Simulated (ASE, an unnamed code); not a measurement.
## Neighbourhoods of single atoms in antifluorite-type Na2S, size series (2256 atoms)

The cell holds 2256 atoms: 752 S and 1504 Na. Cell: a = 13.080 Å, b = 13.080 Å, c = 307.380 Å, α = 90.0°, β = 90.0°, γ = 90.0°. It derives from Na2S (antifluorite-type), repeated 2×2×47. Antifluorite-type Na2S (a = 6.54 Å), 2 x 2 x 47 conventional cells; every coordinate displaced by a Gaussian of 0.03 Å.

Method: Kohn-Sham DFT, LDA, PAW (set soft_2), localised support functions (medium) (unnamed code; Γ point, fermi-dirac smearing of 0.025 eV), at the geometry as built.

The whole cell was solved; only parts of it are printed.

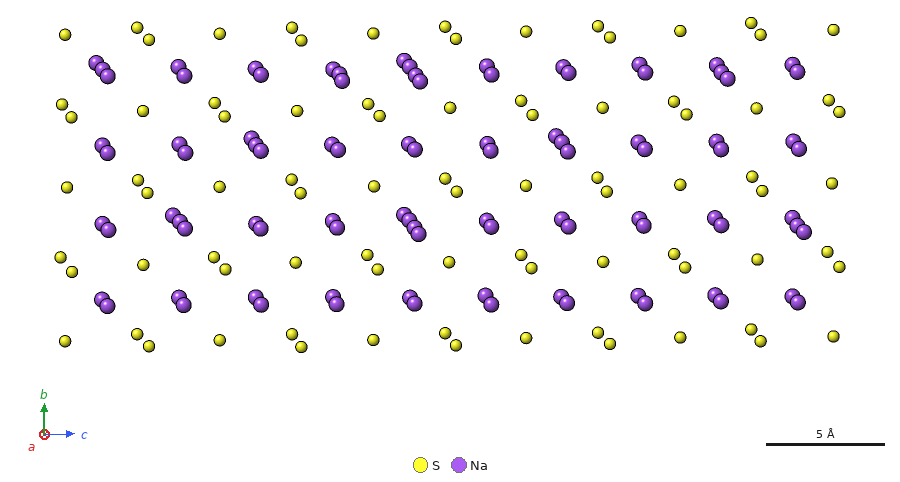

The whole cell (sulfur yellow, sodium purple). Drawn is a stretch of 33 Å of the 307 Å that the cell measures along c and a slice 10 Å thick, seen along the normal of the bc plane.

A closer look about S565, which bears the longest force: 34 atoms, nearest first, numbered in the order of the input, with positions taken from that point.

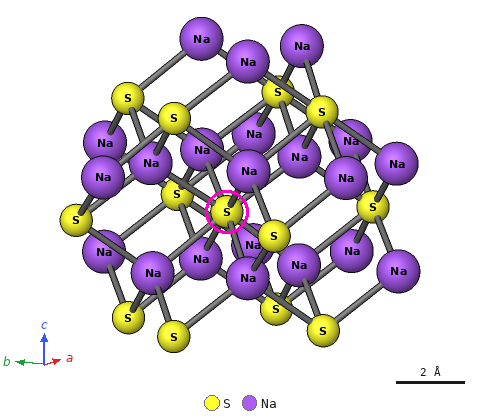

The atoms of the table, within 5.4 Å (arrows a, b, c point along x, y, z); some may hide others; the central atom is ringed.

| atom | x | y | z | distance (Å) | bonds | Fx | Fy | Fz (eV/Å) |
| --- | --- | --- | --- | --- | --- | --- | --- | --- |
| S565 | 0.00 | 0.00 | 0.00 | 0.00 | 8 | -0.451 | 0.040 | -0.270 |
| Na566 | 1.52 | 1.62 | 1.56 | 2.71 | 4 | 0.173 | 0.060 | 0.056 |
| Na9 | 1.51 | -1.63 | 1.56 | 2.72 | 4 | 0.192 | 0.003 | 0.058 |
| Na557 | 1.48 | -1.64 | -1.68 | 2.78 | 4 | 0.236 | 0.051 | -0.021 |
| Na1139 | -1.74 | -1.64 | 1.54 | 2.84 | 4 | 0.106 | 0.040 | 0.082 |
| Na1698 | -1.77 | 1.62 | 1.57 | 2.87 | 4 | 0.141 | 0.074 | -0.002 |
| Na1128 | 1.57 | 1.69 | -1.72 | 2.88 | 4 | 0.037 | -0.109 | 0.001 |
| Na1683 | -1.74 | -1.61 | -1.66 | 2.89 | 4 | 0.098 | -0.060 | -0.110 |
| Na2252 | -1.72 | 1.58 | -1.72 | 2.90 | 4 | 0.024 | 0.116 | 0.106 |
| S571 | 3.21 | -0.04 | 3.17 | 4.52 | 8 | -0.156 | 0.163 | 0.251 |
| S10 | 3.21 | -3.21 | -0.05 | 4.54 | 8 | -0.161 | -0.249 | -0.007 |
| S4 | -0.07 | -3.22 | 3.21 | 4.55 | 8 | -0.108 | -0.152 | 0.022 |
| S568 | -0.06 | 3.28 | 3.18 | 4.57 | 8 | -0.156 | 0.014 | 0.134 |
| S574 | 3.19 | 3.32 | -0.11 | 4.61 | 8 | -0.098 | -0.142 | 0.198 |
| S1699 | -3.34 | 0.01 | 3.22 | 4.64 | 8 | -0.071 | -0.033 | 0.043 |
| S1138 | -3.28 | -3.29 | -0.09 | 4.65 | 8 | -0.233 | 0.100 | 0.158 |
| S1123 | 3.24 | 0.04 | -3.34 | 4.65 | 8 | -0.283 | -0.150 | -0.071 |
| S556 | -0.06 | -3.25 | -3.34 | 4.66 | 8 | -0.135 | 0.000 | 0.034 |
| S1120 | -0.11 | 3.23 | -3.38 | 4.67 | 8 | -0.005 | 0.150 | 0.213 |
| S1702 | -3.41 | 3.25 | -0.04 | 4.71 | 8 | 0.204 | 0.078 | -0.037 |
| S2251 | -3.40 | 0.00 | -3.30 | 4.74 | 8 | 0.212 | 0.007 | 0.013 |
| Na11 | 4.82 | -1.62 | 1.60 | 5.33 | 4 | -0.060 | -0.022 | -0.126 |
| Na570 | 4.83 | 1.62 | 1.60 | 5.34 | 4 | -0.058 | 0.021 | -0.126 |
| Na2 | 1.54 | -4.87 | 1.56 | 5.34 | 4 | 0.146 | -0.028 | 0.051 |
| Na573 | 1.55 | 4.88 | 1.55 | 5.34 | 4 | 0.091 | 0.089 | 0.039 |
| Na1124 | 4.79 | 1.62 | -1.72 | 5.35 | 4 | 0.084 | 0.018 | 0.075 |
| Na555 | 4.81 | -1.67 | -1.68 | 5.36 | 4 | 0.005 | 0.112 | -0.067 |
| Na1131 | -1.74 | -1.61 | 4.82 | 5.37 | 4 | 0.049 | -0.035 | 0.005 |
| Na576 | 1.57 | 1.67 | 4.86 | 5.37 | 4 | 0.022 | -0.089 | -0.122 |
| Na5 | 1.56 | -1.69 | 4.87 | 5.39 | 4 | 0.005 | 0.207 | -0.147 |
| Na1134 | -1.71 | -4.87 | 1.55 | 5.39 | 4 | 0.051 | -0.042 | 0.047 |
| Na1121 | 1.51 | 4.89 | -1.72 | 5.40 | 4 | 0.083 | 0.031 | -0.011 |
| Na1694 | -4.95 | 1.55 | 1.56 | 5.42 | 4 | -0.182 | 0.159 | -0.016 |
| Na564 | 1.54 | -4.93 | -1.66 | 5.42 | 4 | 0.172 | 0.102 | -0.100 |

The column of bonds counts only the pairs Na-S within 3.33 Å; other neighbours, such as metal atoms beside each other in a compound, aren't counted, and periodic images can show an atom twice.

The surroundings of Na1662, picked at random, nearest first, numbered as they follow in the input and with coordinates relative to it.

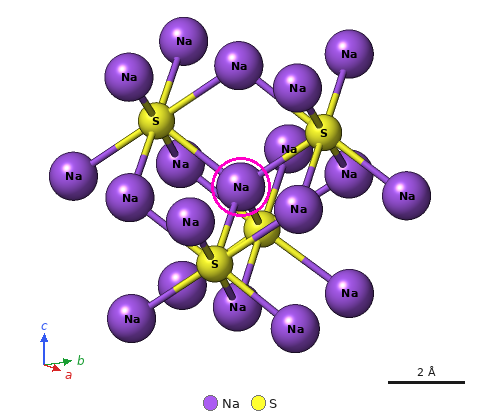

The atoms of the table, within 4.7 Å (arrows a, b, c point along x, y, z); some may hide others; the central atom is ringed.

| atom | x | y | z | distance (Å) | bonds | Fx | Fy | Fz (eV/Å) |
| --- | --- | --- | --- | --- | --- | --- | --- | --- |
| Na1662 | 0.00 | 0.00 | 0.00 | 0.00 | 4 | -0.057 | -0.034 | 0.005 |
| S1666 | -1.68 | 1.53 | -1.63 | 2.79 | 8 | -0.050 | 0.298 | 0.071 |
| S532 | 1.58 | 1.65 | 1.61 | 2.80 | 8 | 0.033 | -0.060 | 0.167 |
| S529 | 1.60 | -1.63 | -1.61 | 2.80 | 8 | -0.041 | -0.120 | 0.038 |
| S1663 | -1.68 | -1.64 | 1.64 | 2.86 | 8 | -0.052 | -0.006 | 0.076 |
| Na1652 | -0.07 | -0.06 | -3.27 | 3.27 | 4 | 0.123 | 0.112 | 0.048 |
| Na1667 | -0.05 | 3.28 | 0.00 | 3.28 | 4 | 0.046 | -0.067 | -0.063 |
| Na1664 | -0.09 | -0.01 | 3.28 | 3.28 | 4 | 0.103 | 0.048 | -0.014 |
| Na530 | 3.28 | -0.01 | 0.03 | 3.28 | 4 | -0.085 | 0.001 | 0.015 |
| Na2231 | -0.07 | -3.29 | 0.03 | 3.29 | 4 | 0.088 | 0.092 | -0.062 |
| Na1658 | -3.38 | -0.02 | -0.02 | 3.38 | 4 | 0.108 | -0.026 | 0.044 |
| Na528 | 3.21 | -0.06 | -3.22 | 4.55 | 4 | 0.012 | 0.152 | -0.018 |
| Na1101 | 3.26 | -3.24 | 0.02 | 4.60 | 4 | -0.047 | 0.008 | 0.037 |
| Na1647 | -0.02 | 3.28 | -3.24 | 4.61 | 4 | 0.005 | -0.102 | -0.047 |
| Na2211 | -0.02 | -3.27 | -3.24 | 4.61 | 4 | 0.020 | -0.023 | -0.017 |
| Na537 | 3.26 | 3.25 | 0.06 | 4.61 | 4 | -0.019 | 0.030 | -0.110 |
| Na540 | 3.22 | -0.01 | 3.31 | 4.62 | 4 | 0.026 | -0.029 | -0.068 |
| Na1659 | -0.04 | 3.28 | 3.26 | 4.63 | 4 | 0.044 | -0.045 | 0.040 |
| Na2229 | -3.29 | -3.28 | -0.01 | 4.65 | 4 | -0.065 | 0.034 | 0.005 |
| Na1665 | -3.36 | 3.22 | 0.05 | 4.66 | 4 | 0.128 | 0.054 | -0.051 |
| Na1668 | -3.27 | 0.02 | 3.32 | 4.66 | 4 | -0.123 | -0.008 | -0.051 |
| Na2223 | -0.10 | -3.30 | 3.30 | 4.67 | 4 | 0.170 | 0.109 | -0.037 |
| Na1656 | -3.30 | 0.00 | -3.32 | 4.68 | 4 | -0.065 | -0.034 | 0.149 |

The column of bonds counts only the pairs Na-S within 3.33 Å; other neighbours, such as metal atoms beside each other in a compound, aren't counted, and periodic images can show an atom twice.

Length of the force by element:

| element | coordination | atoms | mean length of the force (eV/Å) | spread | least | most |
| --- | --- | --- | --- | --- | --- | --- |
| Na | all | 1504 | 0.124 | 0.0538 | 0.0106 | 0.393 |
| S | all | 752 | 0.196 | 0.0884 | 0.0161 | 0.527 |

Only the Γ point is sampled, in a cell whose shortest periodic width is 13 Å.

Cost of the run (unnamed code, SCF, LDA, medium-accuracy support functions, Na2S, 2256 atoms, k-mesh 1×1×1, cutoff 420 eV): 53 s of wall time on 1 × NVIDIA GB200 with 32 threads of Arm Neoverse V2, shared host.

[Hosts, paths, dates, database ids (printed as entryN), source tags and the programs' standing remarks are cut or masked in the printed files.]
